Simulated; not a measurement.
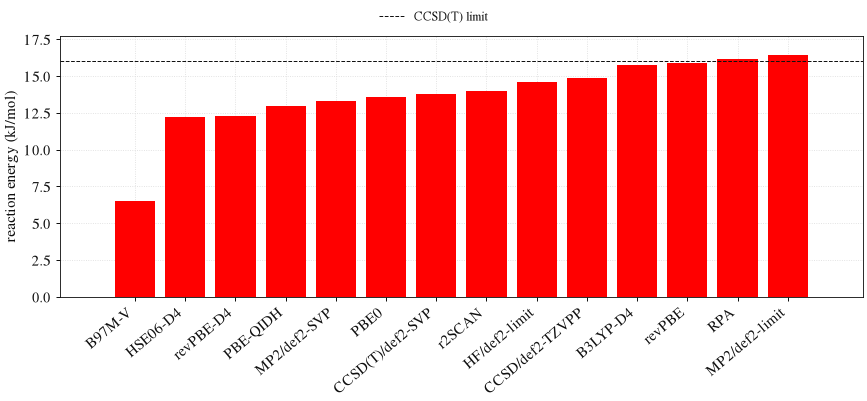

Electronic reaction energy of GaSiH₄OF ([OH][GaH][SiH2]F) + CH₅FSi (FC[SiH3]) → CH₆F₂Si₂ (FC[SiH2][SiH2]F) + GaH₃O ([OH][GaH2]) (SMILES in brackets) at several levels (functionals in def2-TZVPP unless a basis is named), isolated molecules at PBE0-D4 triple-zeta geometries, minima by their frequencies, no zero-point or thermal terms. The line is frozen-core CCSD(T) at the basis limit (MP2 extrapolated from triple and quadruple zeta, plus CCSD(T) less MP2 in a smaller set). PBE-QIDH and RPA hold a correlation term that converges slowly with the basis, so part of the distance to the limit is basis error. No dispersion term is added to PBE-QIDH, PBE0, r2SCAN and revPBE. The distance of MP2/def2-SVP, CCSD(T)/def2-SVP and CCSD/def2-TZVPP to the limit includes basis error.

### What range do the values span, the line included?

From 6.5 kJ/mol (B97M-V) to 16.4 kJ/mol (MP2/def2-limit).

### Give the values.

```csv
level,kJ/mol,less CCSD(T) limit
B97M-V,6.5,−9.5
HSE06-D4,12.2,−3.8
revPBE-D4,12.3,−3.7
PBE-QIDH,13.0,−3.0
MP2/def2-SVP,13.3,−2.7
PBE0,13.6,−2.4
CCSD(T)/def2-SVP,13.8,−2.2
r2SCAN,14.0,−2.0
HF/def2-limit,14.6,−1.4
CCSD/def2-TZVPP,14.8,−1.2
B3LYP-D4,15.7,−0.3
revPBE,15.9,−0.1
RPA,16.2,0.2
MP2/def2-limit,16.4,0.4
CCSD(T) limit,16.0,0.0
```

Note: no scalar relativity up to krypton; outer-core shells are correlated without core-valence functions, which makes the correlated values less sure; one conformer of each flexible molecule.
